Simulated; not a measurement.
**LuBi: band-structure calculation**

- system: LuBi (2 atoms in the cell)
- method: DFT, PBE, plane waves, PAW, no spin polarisation

The structure was built on a prototype by a generator. The geometry comes from this level: r2SCAN (a point of a series of strains). It belongs to a series of runs on one base structure; here: hydrostatic strain +2.0%.

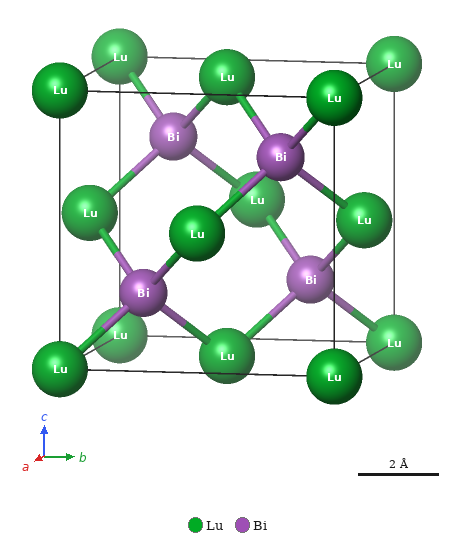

Figure 1. The structure (ball-and-stick view of the cell 4 times as large as that of the calculation, set on its symmetry axes, seen slightly off an axis).

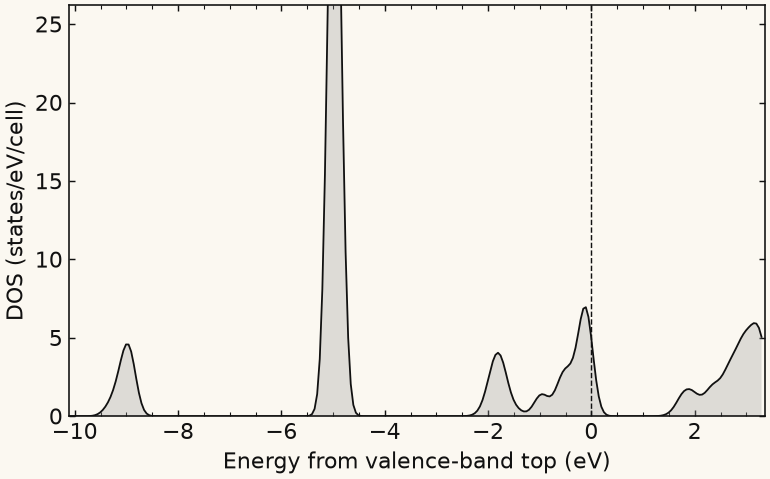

Figure 2. Density of states (the curve is built from the levels of the k mesh with Gaussians 0.3 eV wide, which also blur the band edges), with energies from the valence-band top. There is a gap of 1.56 eV on the k-point mesh. Small ripples come from the finite k-point mesh.

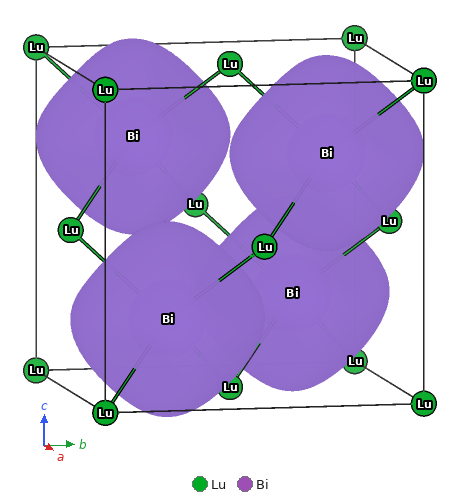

Figure 3. Isosurface of the ELF at 0.4 (purple), seen slightly off an axis. Core shells and regions of very low density are left out. Sticks mark near contacts. The outline is the cell set on symmetry axes. Profiles from the grid: Lu–Bi (3.06 Å): the ELF is about 0.55 at the midpoint. Core electrons are frozen (PAW), so the fields are smoothed inside the atomic spheres.

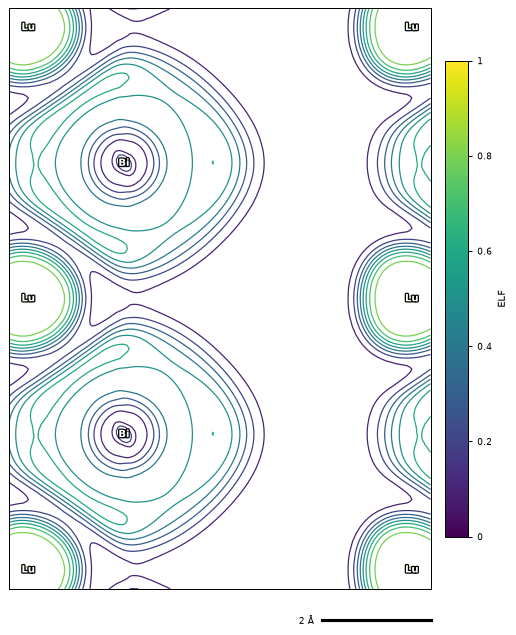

Figure 4. ELF on the (011) plane of the conventional cell. The plane passes through Lu and Bi nuclei. Lu–Bi (3.06 Å): the ELF is about 0.55 at the midpoint. The strong features right at Lu lie inside the PAW spheres (semicore, d or f shells) and say nothing about bonding.

The input that produced these results follows, with the program's output.

The input
```yaml
crystal:
  lattice:
    - [0.0, 3.5309109138, 3.5309109138]
    - [3.5309109138, 0.0, 3.5309109138]
    - [3.5309109138, 3.5309109138, 0.0]
  atoms:
    - { symbol: Lu, position: [0.0, 0.0, 0.0] }
    - { symbol: Bi, position: [0.25, 0.25, 0.25] }
kpoints:
  mp_grid: { grid: [6, 6, 6] }
  band_path:
    path:
      - [0.0, 0.0, 0.0]
      - [-0.5, -0.5, 0.0]
      - [-0.375, -0.375, 0.25]
      - [-0.375, 0.0, 0.375]
      - [0.0, 0.0, 0.5]
      - [-0.5, -0.25, 0.25]
      - [0.0, 0.5, 0.5]
    npoints: 1
hamiltonian:
  xc: pbe
scf:
  occupations: { method: fermi_dirac, width: 0.02 }
  n_extra_bands: 4
output:
  forces: true
  stress: true
  eigenvalues: true
  write_density: true
  write_potential: true
  elf: true
  volumetric_format: npy
```

Launched with:
```bash
dft run input.yaml --threads 4 --pin off --max-ram 3686MiB --backend cpu --events-out ev --progress --plain --runs-dir out
```

The program's output
```
scf.n_extra_bands = 4 over 20 filled bands (N_el = 40.0): the run solves 24 bands
Engine: dft, x86_64-unknown-linux-gnu
Pseudopotentials: kind: paw
Pseudopotential: Lu, paw, valence charge 25, recommended cutoff 420 eV (normal), Lu.paw
Pseudopotential: Bi, paw, valence charge 15, recommended cutoff 420 eV (normal), Bi.paw
Functional definition: PBE
  parameter kappa = 0.804
  parameter beta = 0.06672455060314922
  exchange = pbe_x(kappa = kappa, mu = beta*pi^2/3)
  correlation = pbe_c(beta = beta)
Crystal: 2 atoms, lattice volume = 88.042 Å³
Basis set: ecut = 420 eV, 1759 PW (Γ), exchange–correlation on 72×72×72 points (8 copies of the dense FFT grid, shifted against one another)
Bands: 24, of which v1, the nominal top of the filled ones, is band 20 counted from 1 (19 counted from 0)
Symmetry: 24 space group operations
Space group: F-43m (ITA 216), of the structure as read, at distance tolerance 4.4e-5 Å
k-points: 16 of 216 (time reversal used)
Non-local potential: Lu, projectors of the file, l = 0: 3, l = 1: 2, l = 2: 2, l = 3: 3
Non-local potential: Bi, projectors of the file, l = 0: 2, l = 1: 2, l = 2: 2, l = 3: 2
PAW form: soft (Blöchl's): semilocal exchange-correlation on the pseudo side does not see the compensation charge
PAW one-centre angular grid: Lu, 590 points (default); XC on 64 Gauss nodes
PAW one-centre angular grid: Bi, 590 points (default); XC on 64 Gauss nodes
Initial density: superposition of atomic densities (neutral atoms: chi_scale 0, normalization atom), corrected by the library's trained network
Initial wavefunctions: pseudopotential atomic-orbital guess
Functional: x = pbe(κ = 0.804, μ = 0.2195149727645171), c = pbe(β = 0.06672455060314922)
SCF iter   1: F=—  HF=-27129.488261 eV  |F-HF|=—  |Δ(HF+E_count)|=         —  Δρ=2.24e-3  dr2=6.83e-3  ethr=1.77e-3  ⟨swp⟩=5.8  Hψ=1892  notcnv=0
preconditioner: auto → none  [insulator: Δε(μ)=1.538 eV  Ē_g=15.209 eV  σ=0.020 eV  W_gap=1.00  n_scr=14 (ndim 8)  ℏωp=24.4 eV  f_vac=0.183  D(μ)=0.00/eV (n_scr^D=0)  ε∞_Penn≈3.6]
SCF iter   2: F=—  HF=-27129.485983 eV  |F-HF|=—  |Δ(HF+E_count)|=   2.28e-3  Δρ=1.09e-3  dr2=1.09e-3  ethr=1.71e-5  ⟨swp⟩=3.2  Hψ=976  notcnv=0
SCF iter   3: F=—  HF=-27129.486448 eV  |F-HF|=—  |Δ(HF+E_count)|=   4.65e-4  Δρ=3.92e-4  dr2=2.23e-4  ethr=2.72e-6  ⟨swp⟩=2.8  Hψ=736  notcnv=0
SCF iter   4: F=—  HF=-27129.486438 eV  |F-HF|=—  |Δ(HF+E_count)|=   1.01e-5  Δρ=2.06e-4  dr2=3.30e-5  ethr=5.58e-7  ⟨swp⟩=2.8  Hψ=920  notcnv=0
SCF iter   5: F=—  HF=-27129.486457 eV  |F-HF|=—  |Δ(HF+E_count)|=   1.84e-5  Δρ=5.59e-5  dr2=3.91e-6  ethr=8.24e-8  ⟨swp⟩=2.9  Hψ=819  notcnv=0
SCF iter   6: F=—  HF=-27129.486456 eV  |F-HF|=—  |Δ(HF+E_count)|=   2.76e-7  Δρ=1.80e-5  dr2=2.50e-7  ethr=9.78e-9  ⟨swp⟩=2.5  Hψ=727  notcnv=0
SCF iter   7: F=-27129.486456 eV  HF=-27129.486456 eV  |F-HF|=7.83e-9  |Δ(HF+E_count)|=   1.24e-7  Δρ=3.49e-6  dr2=8.84e-9  ethr=2.50e-10  ⟨swp⟩=14.4  Hψ=4584  notcnv=0
SCF 1 converged in 7 iterations: F = -27129.486456 eV  dr2 = 8.84e-9
  greatest PAW one-centre occupation: 0.998 electrons in one spin orbital (limit 2), on the Lu atom at site 0 (counted from 0), in its partial waves of l = 0
NSCF: frozen V_eff on 7 k-points
SCF converged after 7 iterations
Free energy (F): -27129.486456 eV
Harris-Foulkes:  -27129.486456 eV  (|F-HF|=7.83e-9)
Internal energy: -27129.486456 eV  (E = F + TS)
E sigma→0 (E₀):  -27129.486456 eV
Fermi energy:    7.237746 eV
--- Per-component energies (eV) ---
  E_band       = -315.320011
  E_kinetic    = 717.886327
  E_local      = -10145.985424  (includes V_loc(G=0)·N_el)
  E_nonlocal   = 1134.462545
  E_hartree    = 4155.262644
  E_xc         = -366.613052
  E_vxc        = -399.009339  (∫ρ·V_xc dr)
  E_paw        = -18038.003781  (= ΣΔE_a)
  E_vpaw       = 66.805453  (= ΣTr[D̂ρ^β])
  E_aug_tail   = -0.000402  (compensation charges beyond the density's cutoff)
  E_ewald      = -4586.495312
  E_smearing   = -0.000000  (= −TS)
  E_closure    = -0.000000  (closes the sum)
  Σ components = -27129.486456   (vs F -27129.486456, Δ=0.00e0)
--- Forces (eV/Å), atoms counted from 1 ---
  atom   1  Lu     0.00000000    -0.00000000     0.00000000
  atom   2  Bi    -0.00000000     0.00000000     0.00000000
  max |Σ_I F_I| component: 1.48e-16 eV/Å
--- Stress (GPa, compression-positive) ---
       -1.088616      -0.000000      -0.000000
       -0.000000      -1.088616       0.000000
       -0.000000       0.000000      -1.088616
  P = ⅓ Tr σ = -1.0886 GPa (-10.886 kbar)
--- Band table (eV; the first three rows and the last of 16) ---
  k-point 0: bands = ["-49.8271", "-20.4778", "-20.4778", "-20.4778", "-14.2208", "-14.2208", "-14.2208", "-14.2072", "-14.2072", "-3.0106", "1.4641", "1.4641", "1.4641", "1.4759", "1.4759", "1.4759", "1.4903", "6.1530", "6.1530", "6.1530", "8.0695", "9.4440", "9.4440", "12.8765"]
  k-point 1: bands = ["-49.8270", "-20.4789", "-20.4778", "-20.4778", "-14.2242", "-14.2216", "-14.2216", "-14.2067", "-14.2067", "-2.9091", "1.4647", "1.4650", "1.4650", "1.4748", "1.4748", "1.4759", "1.4898", "5.4486", "6.2063", "6.2063", "9.0613", "9.3520", "9.3520", "11.2411"]
  k-point 2: bands = ["-49.8270", "-20.4811", "-20.4778", "-20.4778", "-14.2309", "-14.2229", "-14.2229", "-14.2060", "-14.2060", "-2.6932", "1.4662", "1.4662", "1.4672", "1.4732", "1.4732", "1.4760", "1.4857", "4.6748", "6.2921", "6.2921", "9.3969", "9.3969", "9.5344", "10.3322"]
  k-point 15: bands = ["-49.8270", "-20.4819", "-20.4792", "-20.4780", "-14.2349", "-14.2270", "-14.2257", "-14.2057", "-14.2049", "-2.4294", "1.4648", "1.4684", "1.4700", "1.4719", "1.4729", "1.4750", "1.4773", "4.5827", "5.7174", "6.3375", "8.1604", "9.2423", "9.6841", "10.1885"]
```

File rho_z.tsv
```
# z_ang	rho[e/angstrom^3]
# format = dft-planar-average/11
# lattice	0.000000000	3.530910914	3.530910914
# lattice	3.530910914	0.000000000	3.530910914
# lattice	3.530910914	3.530910914	0.000000000
# sites	2
# site	71	0.000000000	0.000000000	0.000000000
# site	83	1.765455457	1.765455457	1.765455457
0.000000	1.390259e0
0.138707	1.330300e0
0.277415	1.149739e0
0.416122	9.382824e-1
0.554829	7.682173e-1
0.693536	6.658530e-1
0.832244	6.221109e-1
0.970951	6.129474e-1
1.109658	6.137354e-1
1.248366	6.049380e-1
1.387073	5.752587e-1
1.525780	5.231394e-1
1.664487	4.529398e-1
1.803195	3.717819e-1
1.941902	2.890661e-1
2.080609	2.152561e-1
2.219316	1.593159e-1
2.358024	1.229478e-1
2.496731	9.943163e-2
2.635438	8.237097e-2
2.774146	6.988801e-2
2.912853	6.088045e-2
3.051560	5.429259e-2
3.190267	4.984186e-2
3.328975	4.739569e-2
3.467682	4.743615e-2
3.606389	5.115228e-2
3.745097	6.062756e-2
3.883804	8.058003e-2
4.022511	1.202406e-1
4.161218	1.939119e-1
4.299926	3.191130e-1
4.438633	5.106645e-1
4.577340	7.666531e-1
4.716048	1.049949e0
4.854755	1.285298e0
```

File v_z.tsv
```
# z_ang	v_es[eV]	v_tot[eV]
# format = dft-planar-average/11
# xc	pbe
# density_cutoff_ev	1680
# datasets	Lu=:simpson_from_first_knot:soft	Bi=:simpson_from_first_knot:soft
# lattice	0.000000000	3.530910914	3.530910914
# lattice	3.530910914	0.000000000	3.530910914
# lattice	3.530910914	3.530910914	0.000000000
# sites	2
# site	71	0.000000000	0.000000000	0.000000000
# site	83	1.765455457	1.765455457	1.765455457
0.000000	-1.001351e0	-1.108782e1
0.138707	-1.430452e0	-1.179484e1
0.277415	-1.739074e0	-1.230513e1
0.416122	-2.031541e0	-1.271367e1
0.554829	-2.320876e0	-1.301530e1
0.693536	-2.531884e0	-1.314370e1
0.832244	-2.574789e0	-1.303389e1
0.970951	-2.412426e0	-1.267253e1
1.109658	-2.062571e0	-1.209513e1
1.248366	-1.543793e0	-1.132635e1
1.387073	-8.113962e-1	-1.032270e1
1.525780	2.058162e-1	-9.010176e0
1.664487	1.521669e0	-7.370278e0
1.803195	3.080029e0	-5.457172e0
1.941902	4.752858e0	-3.394234e0
2.080609	6.352616e0	-1.372080e0
2.219316	7.700810e0	4.069618e-1
2.358024	8.715807e0	1.824281e0
2.496731	9.434927e0	2.889256e0
2.635438	9.920095e0	3.663159e0
2.774146	1.021227e1	4.193107e0
2.912853	1.034158e1	4.512010e0
3.051560	1.032887e1	4.653040e0
3.190267	1.018986e1	4.623499e0
3.328975	9.934674e0	4.423726e0
3.467682	9.569052e0	4.093178e0
3.606389	9.092493e0	3.617492e0
3.745097	8.484219e0	2.883786e0
3.883804	7.683351e0	1.788883e0
4.022511	6.655668e0	3.231556e-1
4.161218	5.444919e0	-1.440101e0
4.299926	4.138396e0	-3.367743e0
4.438633	2.826071e0	-5.314401e0
4.577340	1.591017e0	-7.151351e0
4.716048	5.084115e-1	-8.766488e0
4.854755	-3.634448e-1	-1.008711e1
```

Results in brief

- outcome: converged
- space group (tolerance 0.01 Å): F-43m (216)
- electrons treated: 40
- free energy: −27129.4865 eV
- Fermi energy: 7.238 eV
- gap on the k-point mesh: 1.56 eV
- pressure: −1.09 GPa
- largest force (length of the vector): under 0.001 eV/Å
- hardware: 4 threads of an x86-64 CPU, shared host
- wall time: 4 s (CPU time 12 s)
- peak memory: 0.45 GiB

Spin–orbit coupling is left out, which matters for Bi.
